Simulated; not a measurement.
**MgO2: geometry relaxation (part 1 of 2)**

- system: MgO2 (I4/mcm, 6 atoms in the cell)
- method: DFT PBEsol, scalar-relativistic, plane waves, PAW, no spin polarisation

The structure was built on a prototype by a generator; it need not be a known phase. Figures and captions count atoms from 1; the log counts them from 0 in places.

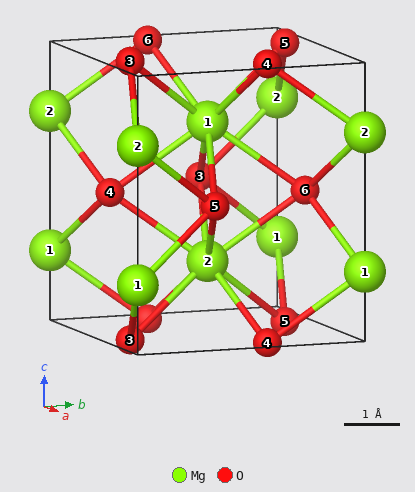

*The starting structure (ball-and-stick view of the cell 2 times as large as that of the calculation, set on its symmetry axes, seen slightly off an axis; atoms are numbered from 1 in the order of the input).*

Near neighbours in the crystal (not all of them lie inside the picture): Mg has 8 O at 2.21 Å; O has 4 Mg at 2.21 Å and 1 O at 1.46 Å.

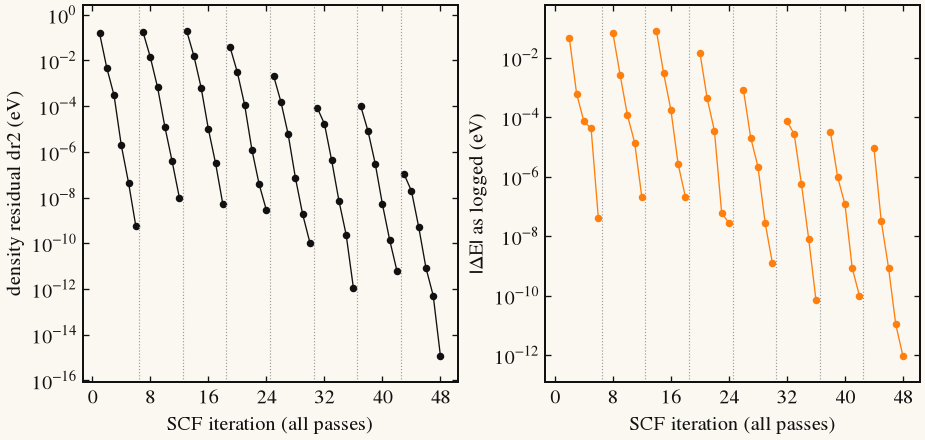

*Convergence of the self-consistent field: density residual dr2 and size of the energy change against the SCF iteration. The dotted lines part the SCF passes of the relaxation: geometry steps, rejected trials and re-solves on a re-selected basis.*

The 8 passes take 6 iterations each, 48 in all.

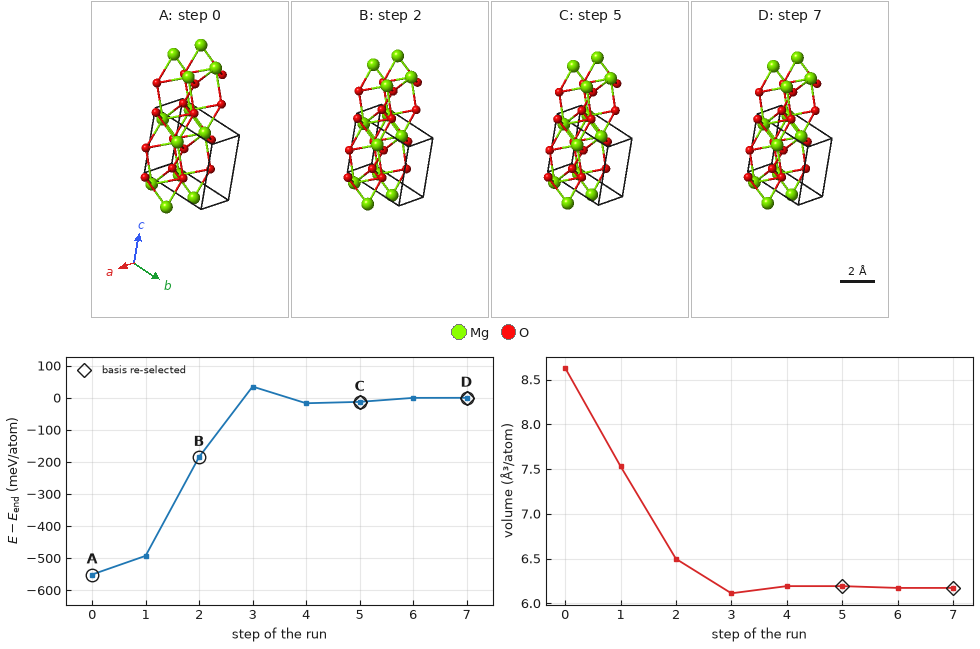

*Frames of the relaxation (ball-and-stick view of the cell of the calculation, repeated 2 × 1 × 2, seen slightly off an axis) above the curves, on which the letters mark them (the first geometry is step 0 here and step 1 in the log).*

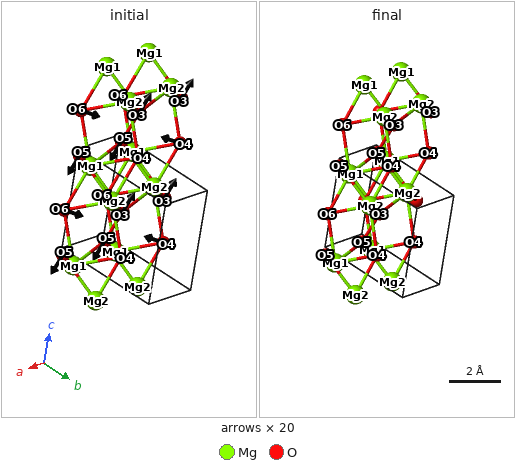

*Before (left) and after (right) the relaxation, at one scale (ball-and-stick view of the cell of the calculation, repeated 2 × 1 × 2, seen slightly off an axis). The black arrows give the displacements (without the part carried along by the change of the cell), magnified 20 times.*

Over 5 geometry steps the energy rises by 551 meV per atom. With the target pressure of 102 GPa, the enthalpy E + pV changes by −1015 meV per atom. The largest force component goes from 0.46 to 0.002 eV/Å. Pressure: −0.50 GPa at the start and 101.97 GPa at the end. 1 further SCF at an unchanged geometry re-selected the plane-wave basis for the new cell. The largest moves relative to the cell, 0.048 Å, are those of O3, O4, O5 and O6. Mg stays in place. The drawn cell changes as follows: a = b = c 4.087 → 3.660 Å (−10.5 %), α 113.7° → 114.3°, β 113.7° → 114.3°, γ 101.4° → 100.3°; the volume changes by −28.5 %. Among the contacts that change: Mg1–O3 2.215 → 1.963 Å, O3–O5 1.456 → 1.390 Å. Among the angles that change: Mg1–O5–Mg1 134.7° → 137.6°. The space group stays I4/mcm (No. 140). The energy change given includes the shifts at the re-selections in mid-walk, which come without any move. A last SCF at the same geometry on a re-selected plane-wave basis shifts the energy by +0.2 meV per atom. (Atoms are counted from 1 in the order of the input.)

The input and output of the run follow.

**Input**
```yaml
crystal:
  lattice:
    - [-2.23583643, 2.23583643, 2.589911]
    - [2.23583643, -2.23583643, 2.589911]
    - [2.23583643, 2.23583643, -2.589911]
  atoms:
    - { symbol: Mg, position: [0.25, 0.25, 0.0] }
    - { symbol: Mg, position: [0.75, 0.75, 0.0] }
    - { symbol: O, position: [0.1151, 0.6151, 0.7302] }
    - { symbol: O, position: [0.6151, 0.8849, 0.5] }
    - { symbol: O, position: [0.8849, 0.3849, 0.2698] }
    - { symbol: O, position: [0.3849, 0.1151, 0.5] }
basis:
  ecutwfc: 420
kpoints:
  mp_grid: { grid: [6, 6, 6] }
hamiltonian:
  xc: pbesol
scf:
  occupations: { method: gaussian, width: 0.1 }
output:
  forces: true
  stress: true
  eigenvalues: true
relax:
  adjacent_minimum: "off"
  f_tol: 0.05
  max_steps: 60
  cell: { stress_tol: 1.02, p_target: 102.0 }
```

Launch command:
```bash
dft run input.yaml --threads 2 --pin off --max-ram 5120MiB --backend cpu --events-out ev --progress --plain --runs-dir out
```

**Output**
```
Engine: dft, x86_64-unknown-linux-gnu
Pseudopotentials: kind: paw
Pseudopotential: Mg, paw, valence charge 10, recommended cutoff 420 eV (normal), Mg.paw
Pseudopotential: O, paw, valence charge 6, recommended cutoff 420 eV (normal), O.paw
Functional definition: PBEsol
  exchange = pbesol_x
  correlation = pbesol_c
Crystal: 6 atoms, lattice volume = 51.787 Å³
Basis set: ecut = 420 eV, 1041 PW (Γ), exchange–correlation on 60×60×60 points (8 copies of the dense FFT grid, shifted against one another)
Bands: 28, of which v1, the nominal top of the filled ones, is band 22 counted from 1 (21 counted from 0)
Symmetry: 16 space group operations
Space group: I4/mcm (ITA 140), of the structure as read, at distance tolerance 3.7e-5 Å
k-points: 30 of 216
Non-local potential: Mg, projectors of the file, l = 0: 3, l = 1: 2, l = 2: 1
Non-local potential: O, projectors of the file, l = 0: 2, l = 1: 2, l = 2: 1
PAW form: soft (Blöchl's): semilocal exchange-correlation on the pseudo side does not see the compensation charge
PAW frozen core: Mg, regenerated for the run's functional, and the local potential with it (the file was generated under x = pbe(κ = 0.804, μ = 0.2195149727645171), c = pbe(β = 0.06672455060314922))
PAW frozen core: O, regenerated for the run's functional, and the local potential with it (the file was generated under x = pbe(κ = 0.804, μ = 0.2195149727645171), c = pbe(β = 0.06672455060314922))
PAW one-centre angular grid: Mg, 110 points (default); XC on 64 Gauss nodes
PAW one-centre angular grid: O, 110 points (default); XC on 64 Gauss nodes
Initial density: superposition of atomic densities (neutral atoms: chi_scale 0, normalization atom), corrected by the library's trained network
Initial wavefunctions: pseudopotential atomic-orbital guess
Functional: x = pbesol(κ = 0.804, μ = 0.12345679012345678), c = pbesol(β = 0.046)
SCF iter   1: F=—  HF=-6066.490765 eV  |F-HF|=—  |Δ(HF+E_count)|=         —  Δρ=1.94e-2  dr2=1.55e-1  ethr=1.77e-3  ⟨swp⟩=5.4  Hψ=3683  notcnv=0
preconditioner: auto → none  [insulator: Δε(μ)=3.129 eV  Ē_g=15.742 eV  σ=0.100 eV  W_gap=1.00  n_scr=14 (ndim 8)  ℏωp=27.3 eV  f_vac=0.000  D(μ)=0.00/eV (n_scr^D=0)  ε∞_Penn≈4.0]
SCF iter   2: F=—  HF=-6066.444641 eV  |F-HF|=—  |Δ(HF+E_count)|=   4.61e-2  Δρ=3.67e-3  dr2=4.71e-3  ethr=3.51e-4  ⟨swp⟩=2.0  Hψ=1394  notcnv=0  defer=47
SCF iter   3: F=—  HF=-6066.444014 eV  |F-HF|=—  |Δ(HF+E_count)|=   6.26e-4  Δρ=1.33e-3  dr2=2.96e-4  ethr=1.07e-5  ⟨swp⟩=2.0  Hψ=1132  notcnv=0  defer=47
SCF iter   4: F=—  HF=-6066.444087 eV  |F-HF|=—  |Δ(HF+E_count)|=   7.29e-5  Δρ=8.60e-5  dr2=1.90e-6  ethr=6.72e-7  ⟨swp⟩=2.7  Hψ=1336  notcnv=0  defer=47
SCF iter   5: F=—  HF=-6066.444129 eV  |F-HF|=—  |Δ(HF+E_count)|=   4.20e-5  Δρ=1.70e-5  dr2=4.40e-8  ethr=4.32e-9  ⟨swp⟩=2.0  Hψ=1195  notcnv=0  defer=47
SCF iter   6: F=-6066.444129 eV  HF=-6066.444129 eV  |F-HF|=5.52e-10  |Δ(HF+E_count)|=   4.09e-8  Δρ=1.99e-6  dr2=5.59e-10  ethr=1.00e-10  ⟨swp⟩=6.8  Hψ=3462  notcnv=0
SCF 1 converged in 6 iterations: F = -6066.444129 eV  dr2 = 5.59e-10
  greatest PAW one-centre occupation: 1.000 electrons in one spin orbital (limit 2), on the Mg atom at site 1 (counted from 0), in its partial waves of l = 0
relax step   1: F+E_penalty+E_count = -6066.44412927 eV  Δ(F+E_penalty+E_count) = +0.000e0 eV  max|allowed force component| = 4.640e-1 eV/Å  Δτ_max = 0.0000 Å  P = -0.498 GPa  Ω = 51.787 Å³  (6 SCF iters, dr2 threshold 1.00e-7 eV, accepted)
Crystal: 6 atoms, lattice volume = 45.190 Å³
Basis set: ecut = 420 eV, 881 PW (Γ), exchange–correlation on 60×60×60 points (8 copies of the dense FFT grid, shifted against one another)
Initial density: handed on by an earlier stage of this run
Initial wavefunctions: those handed on with the density
iter 1 solved again at ethr=3.92e-4 eV; its pass at ethr=3.10e-3 eV (dr2=1.72e-1 eV) is discarded
SCF iter   1: F=—  HF=-6066.166229 eV  |F-HF|=—  |Δ(HF+E_count)|=         —  Δρ=2.51e-2  dr2=1.71e-1  ethr=3.92e-4  ⟨swp⟩=1.0  Hψ=4106  notcnv=0
preconditioner: auto → none  [insulator: Δε(μ)=3.726 eV  Ē_g=17.241 eV  σ=0.100 eV  W_gap=1.00  n_scr=14 (ndim 8)  ℏωp=29.2 eV  f_vac=0.000  D(μ)=0.00/eV (n_scr^D=0)  ε∞_Penn≈3.9]
SCF iter   2: F=—  HF=-6066.097525 eV  |F-HF|=—  |Δ(HF+E_count)|=   6.87e-2  Δρ=8.58e-3  dr2=1.38e-2  ethr=3.89e-4  ⟨swp⟩=2.1  Hψ=1321  notcnv=0
SCF iter   3: F=—  HF=-6066.094871 eV  |F-HF|=—  |Δ(HF+E_count)|=   2.65e-3  Δρ=2.22e-3  dr2=6.61e-4  ethr=3.13e-5  ⟨swp⟩=2.9  Hψ=1423  notcnv=0
SCF iter   4: F=—  HF=-6066.094991 eV  |F-HF|=—  |Δ(HF+E_count)|=   1.20e-4  Δρ=2.10e-4  dr2=1.27e-5  ethr=1.50e-6  ⟨swp⟩=1.5  Hψ=1015  notcnv=0
SCF iter   5: F=—  HF=-6066.095005 eV  |F-HF|=—  |Δ(HF+E_count)|=   1.41e-5  Δρ=4.83e-5  dr2=3.91e-7  ethr=2.88e-8  ⟨swp⟩=2.0  Hψ=1242  notcnv=0
SCF iter   6: F=-6066.095005 eV  HF=-6066.095005 eV  |F-HF|=6.36e-9  |Δ(HF+E_count)|=   2.04e-7  Δρ=5.89e-6  dr2=1.00e-8  ethr=8.89e-10  ⟨swp⟩=2.8  Hψ=3231  notcnv=0
the search or the solves at the SCF's close seem to have found levels that the self-consistency loop had missed (the run counts 1). By its estimate they hold under 1e-12 electrons; where the run keeps them, the occupations were computed again with them
SCF 2 converged in 6 iterations: F = -6066.095005 eV  dr2 = 1.00e-8
relax step   2: F+E_penalty+E_count = -6066.09500549 eV  Δ(F+E_penalty+E_count) = +3.491e-1 eV  max|allowed force component| = 5.034e-1 eV/Å  Δτ_max = 0.0210 Å  P = +27.931 GPa  Ω = 45.190 Å³  energy of the carried Pulay correction = +4.703e-2 eV  (6 SCF iters, dr2 threshold 6.00e-7 eV, accepted)
Crystal: 6 atoms, lattice volume = 38.981 Å³
Basis set: ecut = 420 eV, 755 PW (Γ), exchange–correlation on 60×60×60 points (8 copies of the dense FFT grid, shifted against one another)
iter 1 solved again at ethr=4.57e-4 eV; its pass at ethr=3.10e-3 eV (dr2=2.01e-1 eV) is discarded
SCF iter   1: F=—  HF=-6064.329573 eV  |F-HF|=—  |Δ(HF+E_count)|=         —  Δρ=3.11e-2  dr2=2.00e-1  ethr=4.57e-4  ⟨swp⟩=1.0  Hψ=4141  notcnv=0
preconditioner: auto → none  [insulator: Δε(μ)=4.103 eV  Ē_g=18.928 eV  σ=0.100 eV  W_gap=1.00  n_scr=14 (ndim 8)  ℏωp=31.5 eV  f_vac=0.000  D(μ)=0.00/eV (n_scr^D=0)  ε∞_Penn≈3.8]
SCF iter   2: F=—  HF=-6064.248606 eV  |F-HF|=—  |Δ(HF+E_count)|=   8.10e-2  Δρ=1.04e-2  dr2=1.60e-2  ethr=4.54e-4  ⟨swp⟩=2.1  Hψ=1323  notcnv=0
SCF iter   3: F=—  HF=-6064.245598 eV  |F-HF|=—  |Δ(HF+E_count)|=   3.01e-3  Δρ=2.45e-3  dr2=6.51e-4  ethr=3.64e-5  ⟨swp⟩=2.7  Hψ=1289  notcnv=0
SCF iter   4: F=—  HF=-6064.245773 eV  |F-HF|=—  |Δ(HF+E_count)|=   1.75e-4  Δρ=2.14e-4  dr2=1.00e-5  ethr=1.48e-6  ⟨swp⟩=2.0  Hψ=1200  notcnv=0
SCF iter   5: F=—  HF=-6064.245775 eV  |F-HF|=—  |Δ(HF+E_count)|=   2.64e-6  Δρ=5.29e-5  dr2=3.10e-7  ethr=2.28e-8  ⟨swp⟩=2.0  Hψ=1433  notcnv=0
SCF iter   6: F=-6064.245776 eV  HF=-6064.245776 eV  |F-HF|=2.65e-9  |Δ(HF+E_count)|=   2.10e-7  Δρ=5.80e-6  dr2=5.04e-9  ethr=7.04e-10  ⟨swp⟩=2.8  Hψ=3517  notcnv=0
the search or the solves at the SCF's close seem to have found levels that the self-consistency loop had missed (the run counts 1). By its estimate they hold under 1e-12 electrons; where the run keeps them, the occupations were computed again with them
SCF 3 converged in 6 iterations: F = -6064.245776 eV  dr2 = 5.04e-9
  greatest PAW one-centre occupation: 1.000 electrons in one spin orbital (limit 2), on the Mg atom at site 1 (counted from 0), in its partial waves of l = 1
relax step   3: F+E_penalty+E_count = -6064.24577562 eV  Δ(F+E_penalty+E_count) = +1.849e0 eV  max|allowed force component| = 2.793e-1 eV/Å  Δτ_max = 0.0240 Å  P = +79.169 GPa  Ω = 38.981 Å³  energy of the carried Pulay correction = +9.757e-2 eV  (6 SCF iters, dr2 threshold 6.00e-7 eV, accepted)
Crystal: 6 atoms, lattice volume = 36.671 Å³
Basis set: ecut = 420 eV, 731 PW (Γ), exchange–correlation on 60×60×60 points (8 copies of the dense FFT grid, shifted against one another)
iter 1 solved again at ethr=8.54e-5 eV; its pass at ethr=3.10e-3 eV (dr2=3.76e-2 eV) is discarded
SCF iter   1: F=—  HF=-6062.944782 eV  |F-HF|=—  |Δ(HF+E_count)|=         —  Δρ=1.44e-2  dr2=3.73e-2  ethr=8.54e-5  ⟨swp⟩=1.0  Hψ=4174  notcnv=0
preconditioner: auto → none  [insulator: Δε(μ)=4.052 eV  Ē_g=19.623 eV  σ=0.100 eV  W_gap=1.00  n_scr=14 (ndim 8)  ℏωp=32.4 eV  f_vac=0.000  D(μ)=0.00/eV (n_scr^D=0)  ε∞_Penn≈3.7]
SCF iter   2: F=—  HF=-6062.929902 eV  |F-HF|=—  |Δ(HF+E_count)|=   1.49e-2  Δρ=4.73e-3  dr2=2.98e-3  ethr=8.49e-5  ⟨swp⟩=2.3  Hψ=1301  notcnv=0
SCF iter   3: F=—  HF=-6062.929469 eV  |F-HF|=—  |Δ(HF+E_count)|=   4.32e-4  Δρ=1.11e-3  dr2=1.14e-4  ethr=6.78e-6  ⟨swp⟩=2.7  Hψ=1466  notcnv=0
SCF iter   4: F=—  HF=-6062.929504 eV  |F-HF|=—  |Δ(HF+E_count)|=   3.52e-5  Δρ=6.94e-5  dr2=1.25e-6  ethr=2.59e-7  ⟨swp⟩=1.4  Hψ=950  notcnv=0
iter 5 did not close the SCF: its close was put off for the readings that it lacked (scf_convergence_deferred on its scf_iter line)
SCF iter   5: F=-6062.929504 eV  HF=-6062.929504 eV  |F-HF|=2.10e-8  |Δ(HF+E_count)|=   6.04e-8  Δρ=1.92e-5  dr2=3.81e-8  ethr=2.85e-9  ⟨swp⟩=2.0  Hψ=1259  notcnv=0
SCF iter   6: F=-6062.929504 eV  HF=-6062.929504 eV  |F-HF|=2.95e-9  |Δ(HF+E_count)|=   2.79e-8  Δρ=3.69e-6  dr2=2.80e-9  ethr=8.66e-11  ⟨swp⟩=2.2  Hψ=2926  notcnv=0
SCF 4 converged in 6 iterations: F = -6062.929504 eV  dr2 = 2.80e-9
  greatest PAW one-centre occupation: 1.001 electrons in one spin orbital (limit 2), on the Mg atom at site 1 (counted from 0), in its partial waves of l = 1
relax step   4: F+E_penalty+E_count = -6062.92950440 eV  Δ(F+E_penalty+E_count) = +1.316e0 eV  max|allowed force component| = 7.356e-3 eV/Å  Δτ_max = 0.0110 Å  P = +108.744 GPa  Ω = 36.671 Å³  energy of the carried Pulay correction = +1.182e-1 eV  (6 SCF iters, dr2 threshold 6.00e-7 eV, accepted)
Crystal: 6 atoms, lattice volume = 37.152 Å³
Basis set: ecut = 420 eV, 739 PW (Γ), exchange–correlation on 60×60×60 points (8 copies of the dense FFT grid, shifted against one another)
iter 1 solved again at ethr=5.09e-6 eV; its pass at ethr=3.10e-3 eV (dr2=2.24e-3 eV) is discarded
SCF iter   1: F=—  HF=-6063.242126 eV  |F-HF|=—  |Δ(HF+E_count)|=         —  Δρ=3.25e-3  dr2=2.09e-3  ethr=5.09e-6  ⟨swp⟩=2.0  Hψ=3846  notcnv=0
preconditioner: auto → none  [insulator: Δε(μ)=3.921 eV  Ē_g=19.461 eV  σ=0.100 eV  W_gap=1.00  n_scr=14 (ndim 8)  ℏωp=32.2 eV  f_vac=0.000  D(μ)=0.00/eV (n_scr^D=0)  ε∞_Penn≈3.7]
SCF iter   2: F=—  HF=-6063.241292 eV  |F-HF|=—  |Δ(HF+E_count)|=   8.34e-4  Δρ=9.93e-4  dr2=1.55e-4  ethr=4.76e-6  ⟨swp⟩=2.1  Hψ=1172  notcnv=0
SCF iter   3: F=—  HF=-6063.241271 eV  |F-HF|=—  |Δ(HF+E_count)|=   2.06e-5  Δρ=2.43e-4  dr2=5.88e-6  ethr=3.52e-7  ⟨swp⟩=2.1  Hψ=1247  notcnv=0
iter 4 did not close the SCF: its close was put off for the readings that it lacked (scf_convergence_deferred on its scf_iter line)
SCF iter   4: F=-6063.241273 eV  HF=-6063.241273 eV  |F-HF|=5.86e-8  |Δ(HF+E_count)|=   2.20e-6  Δρ=1.79e-5  dr2=7.31e-8  ethr=1.34e-8  ⟨swp⟩=2.1  Hψ=1282  notcnv=0
iter 5 did not close the SCF: its close was put off for the readings that it lacked (scf_convergence_deferred on its scf_iter line)
SCF iter   5: F=-6063.241273 eV  HF=-6063.241273 eV  |F-HF|=9.33e-10  |Δ(HF+E_count)|=   2.77e-8  Δρ=3.96e-6  dr2=1.85e-9  ethr=1.66e-10  ⟨swp⟩=2.0  Hψ=1500  notcnv=0
SCF iter   6: F=-6063.241273 eV  HF=-6063.241273 eV  |F-HF|=1.19e-10  |Δ(HF+E_count)|=   1.22e-9  Δρ=7.11e-7  dr2=1.05e-10  ethr=4.20e-12  ⟨swp⟩=1.0  Hψ=2336  notcnv=0
SCF 5 converged in 6 iterations: F = -6063.241273 eV  dr2 = 1.05e-10
```

Run time: the PBEsol cell relaxation behind this (6 atoms in its input) took 31 s (wall time) on 2 threads of Intel Xeon at 2.5 GHz (Skylake/Cascade Lake), with a peak memory of 0.37 GiB. The host was shared, so the time is rough. The program was a development build.
